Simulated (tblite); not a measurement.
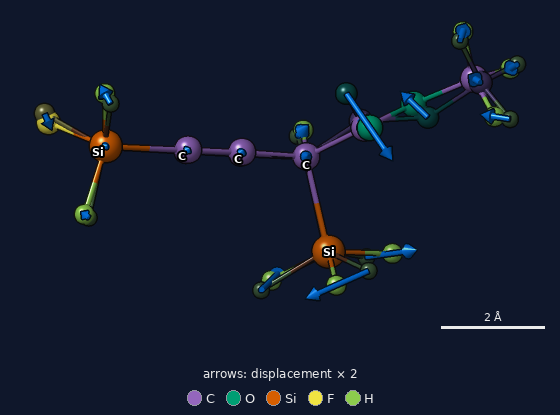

This is a relaxation of C$_{5}$H$_{9}$FO$_{2}$Si$_{2}$. The starting structure is drawn faded, the final one solid; blue arrows show the displacements, 2 times their true length. The two geometries are superimposed by the best rigid fit.

The picture is a ball-and-stick view, seen at a tilt.

These are results of tblite, GFN2-xTB geometry optimisation, gas phase, not measurements. 

Question: What happened in the run?

Answer: An O atom moves most after the best rigid fit: 0.85 Å. By element the largest moves are O 0.85 Å, H 0.73 Å, C 0.24 Å, F 0.19 Å, Si 0.07 Å. Near-neighbour distances that change, for instance: C–O 1.269 → 1.203 Å, C–O 1.413 → 1.347 Å, C–Si 1.874 → 1.933 Å, F–Si 1.665 → 1.614 Å. Bond angles that change, for instance: O–C–C 120.9° → 110.1°, F–Si–H 113.1° → 104.6°, O–C–C 118.5° → 126.3°. Among other motions, groups turn about C–O by about 40°, C–C by about 30°, C–Si by about 25°. After 121 geometry steps the energy has fallen by 0.736 eV. Cost: 1.9 s on 1 thread of Arm Neoverse N1, on a shared host.
